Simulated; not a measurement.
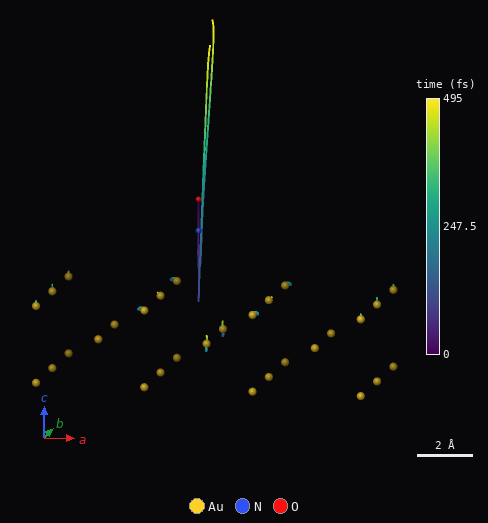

Molecular dynamics of NO on Au(110) (20 atoms in the cell), 495 fs long. Lines trace each atom's path, coloured by time; spheres stand at the starting positions. Fixed atoms have no trace. Seen slightly off an axis in the simulation cell, with the vacuum cut short.

The calculation used an electronic-structure code, DFT PBE, scalar-relativistic, plane waves, PAW. Run with plane-wave cutoff 420 eV; k-point mesh 1 × 3 × 1; Fermi-Dirac smearing 0.15 eV; 6 atoms held fixed; constant energy (NVE); time step 1.5 fs; at the start 2 atoms move with typed velocities and the others are at rest.

Question: What do the traces tell about the motion?

Answer: Root-mean-square distances from the starting positions over the second half, with the common drift of all atoms taken out: N 4.31 Å, O 4.22 Å, Au 0.14 Å. Against the typical shortest distance between atoms in the first frame, about 2.9 Å, the N and O atoms wander away from their sites and keep going, while the Au atoms only vibrate. 2 of the 14 free atoms end more than three quarters of that spacing from the start. The total energy stays between −0.18 and 0.023 meV per atom of its start. A straight-line fit has a slope that amounts to +0.0016 meV per atom over 495 fs (under 0.1 % of the mean kinetic energy), and the ripple about it is 0.4 % of the kinetic energy's fluctuation. With a drift under 2 % and a ripple under 7 %, the integration is accurate.

Limits of the set-up: the cell has an odd number of electrons but was run without spin polarisation; the k-point mesh may be coarse for a cell with partly filled bands; the periodic images lie only 5.8 Å apart, so the values are limited by the cell's size.

Cost: the PBE dynamics run behind this (20 atoms in its input) took 40 min (wall time) on 4 threads of Intel Xeon Platinum 8488C (Sapphire Rapids), with a peak memory of 2.4 GiB. Command: `dft run input.yaml --threads 4 --pin off --max-ram 10240MiB --backend cpu --events-out ev --progress --plain --runs-dir out`. The host was shared, and the program was a development build.
